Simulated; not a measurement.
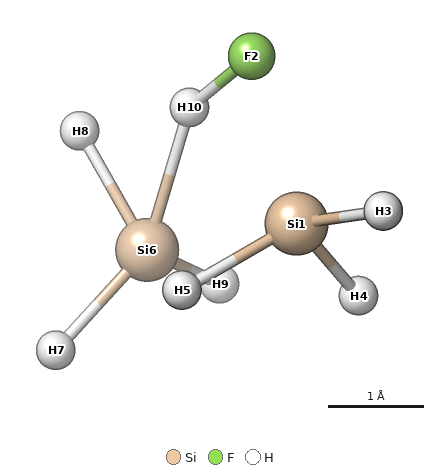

The starting structure (ball-and-stick view, seen at a tilt; atoms are numbered from 1 in the order of the input). Bond lengths as drawn: F–H 1.16 Å and H–Si 1.46 to 1.64 Å.

**Geometry relaxation of Si₂H₇F (part 1 of 2)**

Si₂H₇F, computed with RKS PBE0/def2-SVP.

The input holds or restrains some coordinates. It belongs to a series of runs on one base structure; here: pulled along the bonds that form and break, towards end B. Figures and captions count atoms from 1; the log counts them from 0 in places.

## What the program printed
```
The last accepted step is kept in [file] (removed where the run ends without a failure and the disk answers)
Engine: dft, aarch64-unknown-linux-gnu
Functional definition: PBE0
  parameter a = 0.25
  parameter kappa = 0.804
  parameter beta = 0.06672455060314922
  exchange = (1 - a)*pbe_x(kappa = kappa, mu = beta*pi^2/3) + a*exact_x
  correlation = pbe_c(beta = beta)
870 factors; integrals over basis functions are off by at most 5.4e-4 eV
mean field evaluation 1: about -18564.4976 eV, gradient 2.2e1 eV
mean field evaluation 2: about -18564.1569 eV, gradient 2.9e1 eV
mean field evaluation 4: about -18565.4094 eV, gradient 9.4e-1 eV
mean field evaluation 8: about -18565.4135 eV, gradient 4.6e-3 eV
mean field -18565.41349370 eV, -682.2663618044 hartree, gradient 6.3e-5 eV, S^2 0.000000; 0 other end points of the search recorded, 0 dependent functions left out
the calculation of the forces begins
reference -18565.41351927 eV, -682.2663627441 hartree; 22, 22 occupied and 63, 63 virtual orbitals, 870 factors
relax step   1: F+E_penalty+E_count = -18565.41349370 eV  Δ(F+E_penalty+E_count) = +0.000e0 eV  max|allowed force component| = 2.342e0 eV/Å  E_restraint = 28.64530104 eV  max|allowed force component, restraints' pulls added| = 3.108e1 eV/Å  Δτ_max = 0.0000 Å  (22 SCF iters, accepted)
  distance Si 0 - Si 5 = 2.5200 Å
  distance H 9 - F 1 = 1.1623 Å
  distance Si 0 - F 1 = 1.9400 Å
  distance H 9 - Si 5 = 1.6409 Å
these checks for a lower state are left out or cut short: starts, cluster_reference, orbital_swaps, neighbouring_geometries, increment
870 factors; integrals over basis functions are off by at most 7.6e-4 eV
mean field evaluation 16: about -18565.6255 eV, gradient 1.2e-2 eV
mean field -18565.63158898 eV, -682.2743766578 hartree, gradient 5.4e-5 eV, S^2 0.000000; 0 other end points of the search recorded, 0 dependent functions left out
[... from here on the field's lines of each further geometry are left out, up to the last ...]
relax step   2: F+E_penalty+E_count = -18565.63158898 eV  Δ(F+E_penalty+E_count) = -2.181e-1 eV  max|allowed force component| = 2.900e0 eV/Å  E_restraint = 14.42990202 eV  max|allowed force component, restraints' pulls added| = 2.081e1 eV/Å  Δτ_max = 0.1946 Å  (29 SCF iters, accepted)
relax step   3: F+E_penalty+E_count = -18565.62810868 eV  Δ(F+E_penalty+E_count) = +3.480e-3 eV  max|allowed force component| = 4.618e0 eV/Å  E_restraint = 5.35750540 eV  max|allowed force component, restraints' pulls added| = 1.118e1 eV/Å  Δτ_max = 0.1947 Å  (27 SCF iters, accepted)
relax step   4: F+E_penalty+E_count = -18566.12327095 eV  Δ(F+E_penalty+E_count) = -4.952e-1 eV  max|allowed force component| = 4.721e0 eV/Å  E_restraint = 1.16170545 eV  max|allowed force component, restraints' pulls added| = 4.657e0 eV/Å  Δτ_max = 0.1947 Å  (26 SCF iters, accepted)
relax step   5: F+E_penalty+E_count = -18567.23074135 eV  Δ(F+E_penalty+E_count) = -1.107e0 eV  max|allowed force component| = 3.200e0 eV/Å  E_restraint = 0.14344572 eV  max|allowed force component, restraints' pulls added| = 2.080e0 eV/Å  Δτ_max = 0.1945 Å  (25 SCF iters, accepted)
relax step   6: F+E_penalty+E_count = -18568.03576512 eV  Δ(F+E_penalty+E_count) = -8.050e-1 eV  max|allowed force component| = 1.259e0 eV/Å  E_restraint = 0.03639237 eV  max|allowed force component, restraints' pulls added| = 7.631e-1 eV/Å  Δτ_max = 0.1977 Å  (25 SCF iters, accepted)
relax step   7: F+E_penalty+E_count = -18568.42909001 eV  Δ(F+E_penalty+E_count) = -3.933e-1 eV  max|allowed force component| = 1.252e0 eV/Å  E_restraint = 0.03232721 eV  max|allowed force component, restraints' pulls added| = 8.032e-1 eV/Å  Δτ_max = 0.1950 Å  (26 SCF iters, accepted)
relax step   8: F+E_penalty+E_count = -18568.61000473 eV  Δ(F+E_penalty+E_count) = -1.809e-1 eV  max|allowed force component| = 1.141e0 eV/Å  E_restraint = 0.04588771 eV  max|allowed force component, restraints' pulls added| = 1.937e0 eV/Å  Δτ_max = 0.1972 Å  (25 SCF iters, accepted)
relax step   9: F+E_penalty+E_count = -18568.68219589 eV  Δ(F+E_penalty+E_count) = -7.219e-2 eV  max|allowed force component| = 1.368e0 eV/Å  E_restraint = 0.02733251 eV  max|allowed force component, restraints' pulls added| = 2.127e-1 eV/Å  Δτ_max = 0.2000 Å  (23 SCF iters, accepted)
relax step  10: F+E_penalty+E_count = -18568.74386133 eV  Δ(F+E_penalty+E_count) = -6.167e-2 eV  max|allowed force component| = 1.238e0 eV/Å  E_restraint = 0.02821408 eV  max|allowed force component, restraints' pulls added| = 1.148e-1 eV/Å  Δτ_max = 0.1998 Å  (25 SCF iters, accepted)
relax step  11: F+E_penalty+E_count = -18568.77249894 eV  Δ(F+E_penalty+E_count) = -2.864e-2 eV  max|allowed force component| = 1.307e0 eV/Å  E_restraint = 0.03199158 eV  max|allowed force component, restraints' pulls added| = 4.024e-1 eV/Å  Δτ_max = 0.1994 Å  (23 SCF iters, accepted)
relax step  12: F+E_penalty+E_count = -18568.79159467 eV  Δ(F+E_penalty+E_count) = -1.910e-2 eV  max|allowed force component| = 1.341e0 eV/Å  E_restraint = 0.02953926 eV  max|allowed force component, restraints' pulls added| = 5.240e-1 eV/Å  Δτ_max = 0.0787 Å  (23 SCF iters, accepted)
relax step  13: F+E_penalty+E_count = -18568.84313529 eV  Δ(F+E_penalty+E_count) = -5.154e-2 eV  max|allowed force component| = 1.233e0 eV/Å  E_restraint = 0.02595336 eV  max|allowed force component, restraints' pulls added| = 3.084e-1 eV/Å  Δτ_max = 0.2000 Å  (22 SCF iters, accepted)
relax step  14: F+E_penalty+E_count = -18568.89134088 eV  Δ(F+E_penalty+E_count) = -4.821e-2 eV  max|allowed force component| = 1.128e0 eV/Å  E_restraint = 0.02868983 eV  max|allowed force component, restraints' pulls added| = 3.219e-1 eV/Å  Δτ_max = 0.1947 Å  (24 SCF iters, accepted)
relax step  15: F+E_penalty+E_count = -18568.93797446 eV  Δ(F+E_penalty+E_count) = -4.663e-2 eV  max|allowed force component| = 1.002e0 eV/Å  E_restraint = 0.02393435 eV  max|allowed force component, restraints' pulls added| = 1.265e-1 eV/Å  Δτ_max = 0.2000 Å  (23 SCF iters, accepted)
relax step  16: F+E_penalty+E_count = -18568.95058216 eV  Δ(F+E_penalty+E_count) = -1.261e-2 eV  max|allowed force component| = 9.985e-1 eV/Å  E_restraint = 0.03176849 eV  max|allowed force component, restraints' pulls added| = 9.107e-1 eV/Å  Δτ_max = 0.1935 Å  (25 SCF iters, accepted)
the calculation of the forces begins
reference -18568.95801180 eV, -682.3966204419 hartree; 22, 22 occupied and 63, 63 virtual orbitals, 870 factors
relax step  17: F+E_penalty+E_count = -18568.95798600 eV  Δ(F+E_penalty+E_count) = -7.404e-3 eV  max|allowed force component| = 1.046e0 eV/Å  E_restraint = 0.02276895 eV  max|allowed force component, restraints' pulls added| = 5.392e-2 eV/Å  Δτ_max = 0.0515 Å  (22 SCF iters, accepted)
  distance Si 0 - Si 5 = 2.2579 Å
  distance H 9 - F 1 = 0.9249 Å
  distance Si 0 - F 1 = 2.7974 Å
  distance H 9 - Si 5 = 2.6605 Å
870 factors; integrals over basis functions are off by at most 6.0e-4 eV
mean field evaluation 128: about -18568.9580 eV, gradient 1.6e-2 eV
```

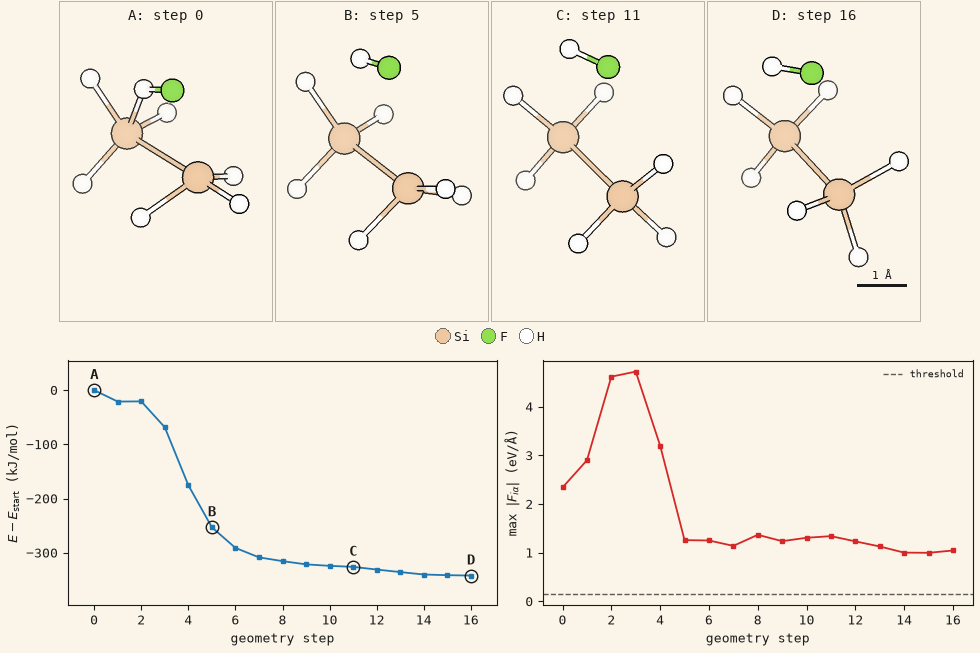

Frames of the restrained relaxation (ball-and-stick view, seen at a tilt) above the curves, on which the letters mark them (the first geometry is step 0 here and step 1 in the log).

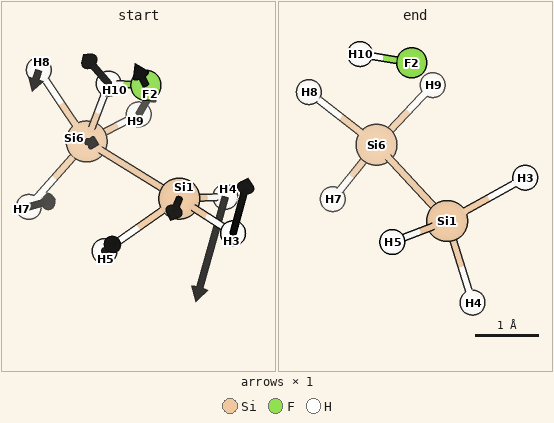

Before (left) and after (right) the restrained relaxation, at one scale (ball-and-stick view, seen at a tilt). The black arrows give the displacements, at true length. The atom that moves furthest after the best rigid fit is H4 (1.76 Å). Largest moves by element: H 1.76 Å, Si 0.58 Å, F 0.44 Å. Distances before and after: Si6–H10 1.641 → 2.661 Å, Si1–Si6 2.520 → 2.258 Å, F2–H10 1.162 → 0.925 Å, Si6–H8 1.460 → 1.508 Å. Bonds break: Si6–H10 (1.64 → 2.66 Å). Among the angles that change: H3–Si1–Si6 178.9° → 111.9°, H5–Si1–Si6 70.0° → 111.1°, H4–Si1–Si6 70.0° → 108.1°. Over 16 geometry steps the energy falls by 342.0 kJ/mol. The largest force component goes from 2.3 to 1 eV/Å. (Atoms are counted from 1 in the order of the input.)

```
mean field -18568.95798600 eV, -682.3966194938 hartree, gradient 5.7e-5 eV, S^2 0.000000; 1 other end points of the search recorded, 0 dependent functions left out
the calculation of the forces begins
reference -18568.95801180 eV, -682.3966204419 hartree; 22, 22 occupied and 63, 63 virtual orbitals, 870 factors
Total energy: -18568.95801180 eV, -682.3966204419 hartree
Atom 0 at    -0.448146     0.044018    -0.423205 Å, force     0.980415    -0.052563    -0.799064 eV/Å
Atom 1 at     0.088663    -0.195010     2.311774 Å, force     0.163514     0.054726     0.198318 eV/Å
Atom 2 at     0.530610     1.070832     0.030256 Å, force    -0.000369     0.003443    -0.005894 eV/Å
Atom 3 at    -0.734541     0.295873    -1.874621 Å, force    -0.008782    -0.002433     0.012608 eV/Å
Atom 4 at     0.138299    -1.327005    -0.324595 Å, force    -0.014032     0.009700     0.009292 eV/Å
Atom 5 at    -2.396368     0.179530     0.710086 Å, force    -1.045991     0.075208     0.552185 eV/Å
Atom 6 at    -3.571378    -0.186640    -0.140531 Å, force    -0.003242     0.001429     0.015307 eV/Å
Atom 7 at    -2.416877    -0.773400     1.878944 Å, force     0.006802    -0.004235    -0.024060 eV/Å
Atom 8 at    -2.627478     1.545208     1.272722 Å, force     0.016432    -0.003021    -0.008202 eV/Å
Atom 9 at    -0.675284    -0.653406     2.560071 Å, force    -0.094748    -0.082255     0.049511 eV/Å
Dipole moment:    -0.202349    -0.139166     0.142300 e Å
```

## Trajectory as extended XYZ (Å, eV, eV/Å), 17 frames, from step=1 to step=17
```
10
Properties=species:S:1:pos:R:3:forces:R:3 step=1 energy=-18565.41349
Si    0.0000    0.0000    0.0000   -2.0594   0.0498   0.8106
F     0.0000    0.0000    1.9400    2.3415   0.0900  -0.2946
H     1.3768    0.0000   -0.4862    1.0385  -0.0086   0.9280
H    -0.6877    1.1914   -0.4862    0.5845   0.7531  -0.9558
H    -0.6877   -1.1914   -0.4862    0.6228  -0.8071  -0.8531
Si   -2.3914    0.0000    0.7946   -1.4915   0.5918  -0.5204
H    -3.1794   -0.9102   -0.0313   -0.1604  -0.5499  -0.2141
H    -2.4426   -0.4389    2.1861   -1.2412  -0.3624   1.5210
H    -2.9397    1.3491    0.6900   -0.5301   0.5797   0.1948
H    -1.1608    0.0000    1.8801    0.8953  -0.3365  -0.6164
10
Properties=species:S:1:pos:R:3:forces:R:3 step=2 energy=-18565.63159
Si   -0.0790    0.0004   -0.0930   -0.7355  -0.0124   0.6666
F     0.0301    0.0009    2.0787   -0.4258   0.1161   0.0370
H     1.3761   -0.0001   -0.4748    0.1503  -0.0013   1.2313
H    -0.6895    1.2103   -0.5038    0.1990   1.5456  -1.7520
H    -0.6890   -1.2108   -0.5026    0.2284  -1.5718  -1.6574
Si   -2.4512    0.0046    0.6777    1.4874   0.6653   2.9002
H    -3.1938   -0.9274   -0.0472   -1.1440  -1.3667  -1.1314
H    -2.4559   -0.4348    2.1740   -0.6864   0.1037  -0.2209
H    -2.9499    1.3607    0.6883   -0.6945   0.8218  -0.0634
H    -1.0106   -0.0038    2.0038    1.6210  -0.3004  -0.0102
10
Properties=species:S:1:pos:R:3:forces:R:3 step=3 energy=-18565.62811
Si   -0.1670    0.0002   -0.2033    1.0651  -0.0288   0.9473
F     0.0328    0.0026    2.2247    2.7832   0.1433   0.5648
H     1.3683    0.0000   -0.4558   -0.7692   0.0024   1.2673
H    -0.6917    1.2380   -0.5348   -0.2094   2.2567  -2.2988
H    -0.6910   -1.2388   -0.5325   -0.1993  -2.2750  -2.1968
Si   -2.4654    0.0131    0.5851    2.1536   0.6845   4.6179
H    -3.2117   -0.9466   -0.0650   -1.4563  -1.6002  -1.4392
H    -2.4584   -0.4302    2.1585   -0.5074   0.2630  -1.1955
H    -2.9581    1.3706    0.6854   -0.6681   0.7772  -0.2615
H    -0.8703   -0.0090    2.1386   -2.1923  -0.2231  -0.0056
10
Properties=species:S:1:pos:R:3:forces:R:3 step=4 energy=-18566.12327
Si   -0.2522    0.0000   -0.2726    1.7532  -0.0170   0.9581
F     0.1179    0.0069    2.3699    2.3608   0.1405   0.3018
H     1.3282    0.0002   -0.4154   -1.2715   0.0071   1.1276
H    -0.6950    1.2916   -0.6116   -0.0755   1.7220  -2.2617
H    -0.6944   -1.2930   -0.6058   -0.0804  -1.7434  -2.1294
Si   -2.4550    0.0226    0.5316    1.2874   0.2763   4.7213
H    -3.2392   -0.9730   -0.0952   -0.9541  -0.9183  -1.0328
H    -2.4699   -0.4226    2.1154   -0.3080   0.2667  -1.3046
H    -2.9732    1.3849    0.6737   -0.4970   0.4618  -0.3628
H    -0.7796   -0.0177    2.3108   -2.2147  -0.1957  -0.0175
10
Properties=species:S:1:pos:R:3:forces:R:3 step=5 energy=-18567.23074
Si   -0.3300    0.0005   -0.2677    1.6382   0.0034   0.0172
F     0.2200    0.0184    2.4520   -0.2016   0.0324   0.1204
H     1.2410    0.0009   -0.3255   -1.1685   0.0195   1.0024
H    -0.6691    1.3340   -0.7718    0.0968   0.3913  -1.5766
H    -0.6691   -1.3378   -0.7535    0.1237  -0.4575  -1.4715
Si   -2.4495    0.0217    0.5766    0.1067   0.0335   3.2000
H    -3.2539   -0.9758   -0.1282   -0.3342  -0.1819  -0.4742
H    -2.4921   -0.4202    2.0806   -0.1907   0.1109  -0.6149
H    -2.9984    1.3976    0.6468   -0.2570   0.1188  -0.2627
H    -0.7114   -0.0394    2.4917    0.1867  -0.0705   0.0598
```

Cost: a run of the PBE0/def2-SVP relaxation behind this (10 atoms in its input) took 33 s (wall time) on 2 threads of Arm Neoverse V1, with a peak memory of 0.16 GiB. Launch command: `dft run input.yaml --threads 2 --pin off --max-ram 3072MiB --backend cpu --events-out ev --progress --plain --runs-dir out`. The host was shared, so the time is rough. The program was a development build.
